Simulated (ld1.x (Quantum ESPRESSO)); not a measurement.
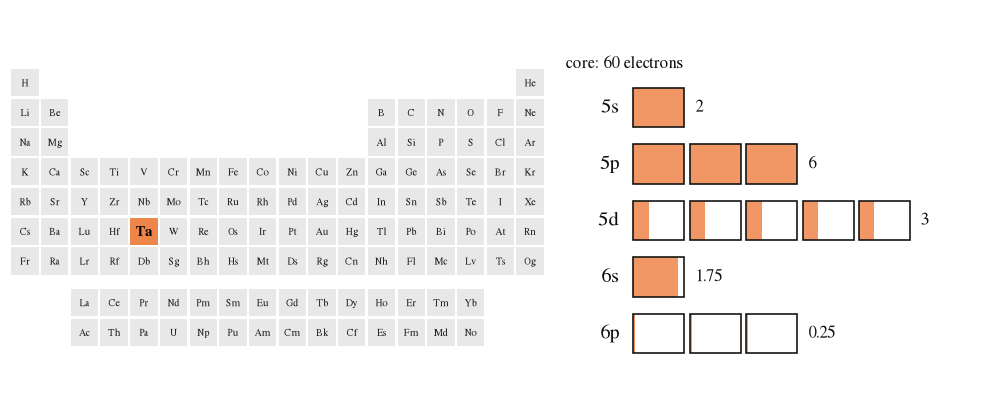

Left, the place of tantalum in the periodic table; right, the valence shells of the reference configuration: a box for each of the 2l + 1 orbitals, shaded by the share of the shell that is filled, with the electron count at the right.

**Run report: Ta, pseudopotential generation (part 1 of 2)**

System: tantalum (Ta, Z = 73), core [Kr] 4d10 4f14, reference valence 5s2 5p6 5d3 6s1.75 6p0.25, valence charge 13.
Method: ultrasoft potential, LDA (PZ), scalar-relativistic, made with ld1.x (Quantum ESPRESSO) 7.5.

### The input
```
 &input
   title='Ta', zed=73., rel=1, dft='PZ', iswitch=3,
   config='[Xe] 4f14 5d3 6s1.75 6p0.25',
   nld=3, rlderiv=2.15, eminld=-7.0, emaxld=5.0, deld=0.02
 /
 &inputp
   pseudotype=3, tm=.true., lloc=-1, rcloc=1.75,
   nlcc=.true., rcore=1.05,
   which_augfun='PSQ', rmatch_augfun_nc=.true.,
   file_pseudopw='Ta.UPF', file_wfcaegen='ae.wfc', file_wfcncgen='nc.wfc', file_beta='beta', file_chi='chi', file_wfcusgen='us.wfc'
 /
6
5S  1  0   2.00   0.00  1.70  1.85  0.0
6S  2  0   1.75   0.00  1.70  1.85  0.0
5P  2  1   6.00   0.00  1.70  1.95  0.0
6P  3  1   0.25   0.00  1.70  1.95  0.0
5D  3  2   3.00   0.00  1.45  1.85  0.0
5D  3  2   0.00   0.55  1.45  1.85  0.0
 &test
   configts(1)='5s2 5p6 5d3 6s1.75 6p0.25'
 /
```

### Input of the test run
```
 &input
   title='Ta', zed=73., rel=1, dft='PZ', iswitch=2,
   config='[Xe] 4f14 5d3 6s1.75 6p0.25'
 /
 &test
   file_pseudo='Ta.UPF', nconf=10,
   configts(1)='5s2 5p6 5d3 6s1.75 6p0.25',
   configts(2)='5s2 5p6 5d3 6s2 6p0',
   configts(3)='5s2 5p6 5d3 6s1 6p0',
   configts(4)='5s2 5p6 5d3 6s0 6p0',
   configts(5)='5s2 5p6 5d3.5 6s1.5 6p0',
   configts(6)='5s2 5p6 5d4 6s1 6p0',
   configts(7)='5s2 5p6 5d3 6s1 6p1',
   configts(8)='5s2 5p6 5d2 6s2 6p0',
   configts(9)='5s2 5p6 5d3 6s1.75 6p0.25', lsdts(9)=1,
   configts(10)='5s2 5p6 5d3 6s2 6p0', lsdts(10)=1
 /
```

Run as:
```bash
ld1.x < Ta.in > Ta.out
```

### The program's output
```
     Program LD1 v.7.5
     --------------------------- All-electron run ----------------------------

     Ta
     scalar relativistic calculation

     atomic number is 73.00
     dft =PZ   lsd =0 sic =0 latt =0  beta=0.20 tr2=1.0E-14
     Exchange-correlation= PZ
                           (   1   1   0   0   0   0   0)
     mesh =1273 r(mesh) = 100.43799 a.u. xmin = -7.00 dx = 0.01250
     1 Ry =  13.60569312 eV, c = 137.03599908

     n l     nl                  e(Ry)          e(Ha)          e(eV)
     1 0     1S 1( 2.00)     -4947.5709     -2473.7855    -67315.1320
     2 0     2S 1( 2.00)      -850.1543      -425.0772    -11566.9388
     2 1     2P 1( 6.00)      -745.2956      -372.6478    -10140.2633
     3 0     3S 1( 2.00)      -194.7395       -97.3698     -2649.5662
     3 1     3P 1( 6.00)      -163.5572       -81.7786     -2225.3096
     4 0     4S 1( 2.00)       -39.6778       -19.8389      -539.8435
     4 1     4P 1( 6.00)       -29.4443       -14.7222      -400.6108
     3 2     3D 1(10.00)      -127.1136       -63.5568     -1729.4689
     5 0     5S 1( 2.00)        -5.4086        -2.7043       -73.5873
     5 1     5P 1( 6.00)        -2.9367        -1.4683       -39.9554
     4 2     4D 1(10.00)       -16.3463        -8.1731      -222.4022
     4 3     4F 1(14.00)        -1.8616        -0.9308       -25.3284
     5 2     5D 1( 3.00)        -0.3036        -0.1518        -4.1300
     6 0     6S 1( 1.75)        -0.4326        -0.2163        -5.8858
     6 1     6P 1( 0.25)        -0.1244        -0.0622        -1.6928

     final scf error:  5.1E-15 reached in  28 iterations

     Etot =  -31190.621592 Ry,  -15595.310796 Ha, -424370.025697 eV

     Ekin =   34267.152088 Ry,   17133.576044 Ha,  466228.355502 eV
     Encl =  -77052.035866 Ry,  -38526.017933 Ha,-1048346.354490 eV
     Eh   =   12206.008301 Ry,    6103.004151 Ha,  166071.203206 eV
     Exc  =    -611.746115 Ry,    -305.873058 Ha,   -8323.229915 eV

     normalization and overlap integrals

     s(1S/1S) =  1.000000  <r> =   0.0187  <r2> =    0.0005  r(max) =   0.0116
     s(2S/2S) =  1.000000  <r> =   0.0790  <r2> =    0.0074  r(max) =   0.0670
     s(2P/2P) =  1.000000  <r> =   0.0706  <r2> =    0.0061  r(max) =   0.0549
     s(3S/3S) =  1.000000  <r> =   0.2050  <r2> =    0.0480  r(max) =   0.1891
     s(3P/3P) =  1.000000  <r> =   0.2050  <r2> =    0.0487  r(max) =   0.1868
     s(4S/4S) =  1.000000  <r> =   0.4590  <r2> =    0.2379  r(max) =   0.4315
     s(4P/4P) =  1.000000  <r> =   0.4880  <r2> =    0.2710  r(max) =   0.4480
     s(3D/3D) =  1.000000  <r> =   0.1857  <r2> =    0.0404  r(max) =   0.1510
     s(5S/5S) =  1.000000  <r> =   1.0994  <r2> =    1.3599  r(max) =   0.9847
     s(5P/5P) =  1.000000  <r> =   1.2941  <r2> =    1.9037  r(max) =   1.1298
     s(4D/4D) =  1.000000  <r> =   0.5233  <r2> =    0.3177  r(max) =   0.4593
     s(4F/4F) =  1.000000  <r> =   0.6394  <r2> =    0.5210  r(max) =   0.4424
     s(5D/5D) =  1.000000  <r> =   2.2292  <r2> =    6.1259  r(max) =   1.5833
     s(6S/6S) =  1.000000  <r> =   3.2607  <r2> =   12.1339  r(max) =   2.7443
     s(6P/6P) =  1.000000  <r> =   4.8208  <r2> =   27.1148  r(max) =   3.8460

     ------------------------ End of All-electron run ------------------------

     --------------------- Generating US pseudopotential ---------------------

      Generating local potential from pseudized AE potential:
      Matching radius rcloc =   1.7500

      Local pseudo, rcloc= 1.750 Estimated cut-off energy=     8.16 Ry

      Computing core charge for nlcc:

       r > 1.06 : true rho core
       r < 1.06 : rho core = a sin(br)/r    a=  12.72  b=   2.52

      Integrated core pseudo-charge :   7.31
      Wfc-us  5S rcutus= 1.840  Estimated cut-off energy=    16.50 Ry
      Wfc-us  6S rcutus= 1.840  Estimated cut-off energy=    33.42 Ry
      Wfc-us  5P rcutus= 1.934  Estimated cut-off energy=    22.62 Ry
      Wfc-us  6P rcutus= 1.934  Estimated cut-off energy=    41.09 Ry
      Wfc-us  5D rcutus= 1.840  Estimated cut-off energy=    33.24 Ry
      Wfc-us  5D rcutus= 1.840  Estimated cut-off energy=    35.52 Ry

     Q pseudized with Bessel functions
     Expected ecutrho=     210.0976 due to l1=  1   l2=  2

     ------------------- End of pseudopotential generation -------------------

     --------------------------- All-electron run ----------------------------

     Ta
     scalar relativistic calculation

     atomic number is 73.00
     dft =PZ   lsd =0 sic =0 latt =0  beta=0.20 tr2=1.0E-14
     Exchange-correlation= PZ
                           (   1   1   0   0   0   0   0)
     mesh =1273 r(mesh) = 100.43799 a.u. xmin = -7.00 dx = 0.01250
     1 Ry =  13.60569312 eV, c = 137.03599908

     n l     nl                  e(Ry)          e(Ha)          e(eV)
     1 0     1S 1( 2.00)     -4947.5709     -2473.7855    -67315.1320
     2 0     2S 1( 2.00)      -850.1543      -425.0772    -11566.9388
     2 1     2P 1( 6.00)      -745.2956      -372.6478    -10140.2633
     3 0     3S 1( 2.00)      -194.7395       -97.3698     -2649.5662
     3 1     3P 1( 6.00)      -163.5572       -81.7786     -2225.3096
     4 0     4S 1( 2.00)       -39.6778       -19.8389      -539.8435
     4 1     4P 1( 6.00)       -29.4443       -14.7222      -400.6108
     3 2     3D 1(10.00)      -127.1136       -63.5568     -1729.4689
     5 0     5S 1( 2.00)        -5.4086        -2.7043       -73.5873
     5 1     5P 1( 6.00)        -2.9367        -1.4683       -39.9554
     4 2     4D 1(10.00)       -16.3463        -8.1731      -222.4022
     4 3     4F 1(14.00)        -1.8616        -0.9308       -25.3284
     5 2     5D 1( 3.00)        -0.3036        -0.1518        -4.1300
     6 0     6S 1( 1.75)        -0.4326        -0.2163        -5.8858
     6 1     6P 1( 0.25)        -0.1244        -0.0622        -1.6928

     final scf error:  5.1E-15 reached in  28 iterations

     Etot =  -31190.621592 Ry,  -15595.310796 Ha, -424370.025697 eV

     Ekin =   34267.152088 Ry,   17133.576044 Ha,  466228.355502 eV
     Encl =  -77052.035866 Ry,  -38526.017933 Ha,-1048346.354490 eV
     Eh   =   12206.008301 Ry,    6103.004151 Ha,  166071.203206 eV
     Exc  =    -611.746115 Ry,    -305.873058 Ha,   -8323.229915 eV

     normalization and overlap integrals

     s(1S/1S) =  1.000000  <r> =   0.0187  <r2> =    0.0005  r(max) =   0.0116
     s(2S/2S) =  1.000000  <r> =   0.0790  <r2> =    0.0074  r(max) =   0.0670
     s(2P/2P) =  1.000000  <r> =   0.0706  <r2> =    0.0061  r(max) =   0.0549
     s(3S/3S) =  1.000000  <r> =   0.2050  <r2> =    0.0480  r(max) =   0.1891
     s(3P/3P) =  1.000000  <r> =   0.2050  <r2> =    0.0487  r(max) =   0.1868
     s(4S/4S) =  1.000000  <r> =   0.4590  <r2> =    0.2379  r(max) =   0.4315
     s(4P/4P) =  1.000000  <r> =   0.4880  <r2> =    0.2710  r(max) =   0.4480
     s(3D/3D) =  1.000000  <r> =   0.1857  <r2> =    0.0404  r(max) =   0.1510
     s(5S/5S) =  1.000000  <r> =   1.0994  <r2> =    1.3599  r(max) =   0.9847
     s(5P/5P) =  1.000000  <r> =   1.2941  <r2> =    1.9037  r(max) =   1.1298
     s(4D/4D) =  1.000000  <r> =   0.5233  <r2> =    0.3177  r(max) =   0.4593
     s(4F/4F) =  1.000000  <r> =   0.6394  <r2> =    0.5210  r(max) =   0.4424
     s(5D/5D) =  1.000000  <r> =   2.2292  <r2> =    6.1259  r(max) =   1.5833
     s(6S/6S) =  1.000000  <r> =   3.2607  <r2> =   12.1339  r(max) =   2.7443
     s(6P/6P) =  1.000000  <r> =   4.8208  <r2> =   27.1148  r(max) =   3.8460

     ------------------------ End of All-electron run ------------------------

     Computing logarithmic derivative in   2.15074
     Computing logarithmic derivative in   2.15074
     Computing the partial wave expansion
     R is outside the sphere for l=    0 j= 0.00
     R is outside the sphere for l=    0 j= 0.00
     R is outside the sphere for l=    1 j= 0.00
     R is outside the sphere for l=    1 j= 0.00
     R is outside the sphere for l=    2 j= 0.00
     R is outside the sphere for l=    2 j= 0.00

     ---------------------- Testing the pseudopotential ----------------------

     Ta
     scalar relativistic calculation

     atomic number is 73.00   valence charge is 13.00
     dft =PZ   lsd =0 sic =0 latt =0  beta=0.20 tr2=1.0E-14
     mesh =1273 r(mesh) = 100.43799 xmin = -7.00 dx = 0.01250

     n l     nl             e AE (Ry)        e PS (Ry)    De AE-PS (Ry)
     1 0     5S   1( 2.00)       -5.40856       -5.40846       -0.00010
     2 1     5P   1( 6.00)       -2.93667       -2.93661       -0.00006
     3 2     5D   1( 3.00)       -0.30355       -0.30354       -0.00001
     2 0     6S   1( 1.75)       -0.43260       -0.43258       -0.00002
     3 1     6P   1( 0.25)       -0.12442       -0.12442        0.00000

     eps = 1.1E-15  iter =  6

     Etot =  -31190.621592 Ry,  -15595.310796 Ha, -424370.025697 eV
     Etotps =  -129.541915 Ry,     -64.770957 Ha,   -1762.507541 eV

     Ekin =      39.737573 Ry,      19.868786 Ha,     540.657221 eV
     Encl =    -232.525322 Ry,    -116.262661 Ha,   -3163.668168 eV
     Ehrt =      90.515874 Ry,      45.257937 Ha,    1231.531204 eV
     Ecxc =     -28.490233 Ry,     -14.245116 Ha,    -387.629366 eV
     (Ecc =     -11.374922 Ry,      -5.687461 Ha,    -154.763692 eV)
     Epseu=       1.220193 Ry,       0.610096 Ha,      16.601570 eV

     ---------------------- End of pseudopotential test ----------------------
```

### Output of the test run (extracts)
```
     ---------------------- Testing the pseudopotential ----------------------

     Ta
     scalar relativistic calculation

     atomic number is 73.00   valence charge is 13.00
     dft =PZ   lsd =0 sic =0 latt =0  beta=0.20 tr2=1.0E-14
     mesh =1273 r(mesh) = 100.43799 xmin = -7.00 dx = 0.01250

     n l     nl             e AE (Ry)        e PS (Ry)    De AE-PS (Ry)
     1 0     5S   1( 2.00)       -5.40856       -5.40846       -0.00010
     2 1     5P   1( 6.00)       -2.93667       -2.93661       -0.00006
     3 2     5D   1( 3.00)       -0.30355       -0.30354       -0.00001
     2 0     6S   1( 1.75)       -0.43260       -0.43258       -0.00002
     3 1     6P   1( 0.25)       -0.12442       -0.12442        0.00000

     eps = 1.1E-15  iter =  6

     Etot =  -31190.621592 Ry,  -15595.310796 Ha, -424370.025697 eV
     Etotps =  -129.541915 Ry,     -64.770957 Ha,   -1762.507541 eV

     Ekin =      39.737573 Ry,      19.868786 Ha,     540.657221 eV
     Encl =    -232.525322 Ry,    -116.262661 Ha,   -3163.668168 eV
     Ehrt =      90.515874 Ry,      45.257937 Ha,    1231.531204 eV
     Ecxc =     -28.490233 Ry,     -14.245116 Ha,    -387.629366 eV
     (Ecc =     -11.374922 Ry,      -5.687461 Ha,    -154.763692 eV)
     Epseu=       1.220193 Ry,       0.610096 Ha,      16.601570 eV

     ---------------------- End of pseudopotential test ----------------------

     ---------------------- Testing the pseudopotential ----------------------

     Ta
     scalar relativistic calculation

     atomic number is 73.00   valence charge is 13.00
     dft =PZ   lsd =0 sic =0 latt =0  beta=0.20 tr2=1.0E-14
     mesh =1273 r(mesh) = 100.43799 xmin = -7.00 dx = 0.01250

     n l     nl             e AE (Ry)        e PS (Ry)    De AE-PS (Ry)
     1 0     5S   1( 2.00)       -5.37930       -5.37682       -0.00248
     2 1     5P   1( 6.00)       -2.90745       -2.90686       -0.00060
     3 2     5D   1( 3.00)       -0.27820       -0.27857        0.00038
     2 0     6S   1( 2.00)       -0.41309       -0.41267       -0.00043
     3 1     6P   1( 0.00)       -0.10893       -0.10924        0.00031

     eps = 2.7E-15  iter = 12

     Etot =  -31190.698092 Ry,  -15595.349046 Ha, -424371.066530 eV
     Etotps =  -129.618338 Ry,     -64.809169 Ha,   -1763.547333 eV
     dEtot_ae =      -0.076500 Ry
     dEtot_ps =      -0.076423 Ry,   Delta E=      -0.000077 Ry

     Ekin =      39.754083 Ry,      19.877041 Ha,     540.881849 eV
     Encl =    -232.949651 Ry,    -116.474826 Ha,   -3169.441469 eV
     Ehrt =      90.879454 Ry,      45.439727 Ha,    1236.477962 eV
     Ecxc =     -28.524951 Ry,     -14.262475 Ha,    -388.101727 eV
     (Ecc =     -11.374922 Ry,      -5.687461 Ha,    -154.763692 eV)
     Epseu=       1.222727 Ry,       0.611364 Ha,      16.636052 eV

     ---------------------- End of pseudopotential test ----------------------

     ---------------------- Testing the pseudopotential ----------------------

     Ta
     scalar relativistic calculation

     atomic number is 73.00   valence charge is 13.00
     dft =PZ   lsd =0 sic =0 latt =0  beta=0.20 tr2=1.0E-14
     mesh =1273 r(mesh) = 100.43799 xmin = -7.00 dx = 0.01250

     n l     nl             e AE (Ry)        e PS (Ry)    De AE-PS (Ry)
     1 0     5S   1( 2.00)       -5.91534       -5.92054        0.00520  !
     2 1     5P   1( 6.00)       -3.44395       -3.44549        0.00154
     3 2     5D   1( 3.00)       -0.79084       -0.79040       -0.00044
     2 0     6S   1( 1.00)       -0.87565       -0.87702        0.00137
     3 1     6P   1( 0.00)       -0.49896       -0.49822       -0.00074

     eps = 8.4E-16  iter = 12

     Etot =  -31190.058534 Ry,  -15595.029267 Ha, -424362.364899 eV
     Etotps =  -128.978302 Ry,     -64.489151 Ha,   -1754.839197 eV
     dEtot_ae =       0.563058 Ry
     dEtot_ps =       0.563613 Ry,   Delta E=      -0.000555 Ry

     Ekin =      39.025462 Ry,      19.512731 Ha,     530.968457 eV
     Encl =    -225.859371 Ry,    -112.929685 Ha,   -3072.973290 eV
     Ehrt =      84.227573 Ry,      42.113787 Ha,    1145.974514 eV
     Ecxc =     -28.145853 Ry,     -14.072927 Ha,    -382.943841 eV
     (Ecc =     -11.374922 Ry,      -5.687461 Ha,    -154.763692 eV)
     Epseu=       1.773887 Ry,       0.886944 Ha,      24.134962 eV

     ---------------------- End of pseudopotential test ----------------------

     ---------------------- Testing the pseudopotential ----------------------

     Ta
     scalar relativistic calculation

     atomic number is 73.00   valence charge is 13.00
     dft =PZ   lsd =0 sic =0 latt =0  beta=0.20 tr2=1.0E-14
     mesh =1273 r(mesh) = 100.43799 xmin = -7.00 dx = 0.01250

     n l     nl             e AE (Ry)        e PS (Ry)    De AE-PS (Ry)
     1 0     5S   1( 2.00)       -6.53253       -6.55535        0.02282  !
     2 1     5P   1( 6.00)       -4.05937       -4.06822        0.00885  !
     3 2     5D   1( 3.00)       -1.36942       -1.37004        0.00062
     2 0     6S   1( 0.00)       -1.37982       -1.38791        0.00809  !
     3 1     6P   1( 0.00)       -0.93318       -0.93058       -0.00260

     eps = 8.0E-15  iter = 13

     Etot =  -31188.933361 Ry,  -15594.466681 Ha, -424347.056147 eV
     Etotps =  -127.848727 Ry,     -63.924363 Ha,   -1739.470545 eV
     dEtot_ae =       1.688231 Ry
     dEtot_ps =       1.693188 Ry,   Delta E=      -0.004957 Ry

     Ekin =      37.607797 Ry,      18.803899 Ha,     511.680151 eV
     Encl =    -217.531187 Ry,    -108.765594 Ha,   -2959.662578 eV
     Ehrt =      77.120383 Ry,      38.560192 Ha,    1049.276270 eV
     Ecxc =     -27.719198 Ry,     -13.859599 Ha,    -377.138906 eV
     (Ecc =     -11.374922 Ry,      -5.687461 Ha,    -154.763692 eV)
     Epseu=       2.673478 Ry,       1.336739 Ha,      36.374518 eV

     ---------------------- End of pseudopotential test ----------------------

     ---------------------- Testing the pseudopotential ----------------------

     Ta
     scalar relativistic calculation

     atomic number is 73.00   valence charge is 13.00
     dft =PZ   lsd =0 sic =0 latt =0  beta=0.20 tr2=1.0E-14
     mesh =1273 r(mesh) = 100.43799 xmin = -7.00 dx = 0.01250

     n l     nl             e AE (Ry)        e PS (Ry)    De AE-PS (Ry)
     1 0     5S   1( 2.00)       -5.31368       -5.31548        0.00180
     2 1     5P   1( 6.00)       -2.84628       -2.84626       -0.00002
     3 2     5D   1( 3.50)       -0.24047       -0.23995       -0.00051
     2 0     6S   1( 1.50)       -0.39502       -0.39558        0.00056
     3 1     6P   1( 0.00)       -0.10196       -0.10172       -0.00023

     eps = 1.1E-15  iter = 14

     Etot =  -31190.625734 Ry,  -15595.312867 Ha, -424370.082054 eV
     Etotps =  -129.545759 Ry,     -64.772880 Ha,   -1762.559844 eV
     dEtot_ae =      -0.004142 Ry
     dEtot_ps =      -0.003844 Ry,   Delta E=      -0.000298 Ry

     Ekin =      39.581816 Ry,      19.790908 Ha,     538.538040 eV
     Encl =    -233.773068 Ry,    -116.886534 Ha,   -3180.644622 eV
     Ehrt =      91.548570 Ry,      45.774285 Ha,    1245.581746 eV
     Ecxc =     -28.606975 Ry,     -14.303488 Ha,    -389.217729 eV
     (Ecc =     -11.374922 Ry,      -5.687461 Ha,    -154.763692 eV)
     Epseu=       1.703899 Ry,       0.851949 Ha,      23.182721 eV

     ---------------------- End of pseudopotential test ----------------------

     ---------------------- Testing the pseudopotential ----------------------

     Ta
     scalar relativistic calculation

     atomic number is 73.00   valence charge is 13.00
     dft =PZ   lsd =0 sic =0 latt =0  beta=0.20 tr2=1.0E-14
     mesh =1273 r(mesh) = 100.43799 xmin = -7.00 dx = 0.01250

     n l     nl             e AE (Ry)        e PS (Ry)    De AE-PS (Ry)
     1 0     5S   1( 2.00)       -5.25610       -5.26287        0.00677  !
     2 1     5P   1( 6.00)       -2.79259       -2.79387        0.00128
     3 2     5D   1( 4.00)       -0.20834       -0.20751       -0.00083
     2 0     6S   1( 1.00)       -0.37965       -0.38141        0.00177
     3 1     6P   1( 0.00)       -0.09665       -0.09616       -0.00049

     eps = 9.4E-15  iter = 13

     Etot =  -31190.544299 Ry,  -15595.272149 Ha, -424368.974069 eV
     Etotps =  -129.463247 Ry,     -64.731624 Ha,   -1761.437215 eV
     dEtot_ae =       0.077293 Ry
     dEtot_ps =       0.078668 Ry,   Delta E=      -0.001374 Ry

     Ekin =      39.410909 Ry,      19.705455 Ha,     536.212734 eV
     Encl =    -234.475412 Ry,    -117.237706 Ha,   -3190.200498 eV
     Ehrt =      92.132549 Ry,      46.066274 Ha,    1253.527185 eV
     Ecxc =     -28.678873 Ry,     -14.339436 Ha,    -390.195942 eV
     (Ecc =     -11.374922 Ry,      -5.687461 Ha,    -154.763692 eV)
     Epseu=       2.147579 Ry,       1.073790 Ha,      29.219306 eV

     ---------------------- End of pseudopotential test ----------------------
```

(Continued in part 2.) Outcome of the run: generated, but the overlap operator is not positive, so unusable.

Cost: the run behind this took 2.4 s of wall time on one thread (processor not recorded).
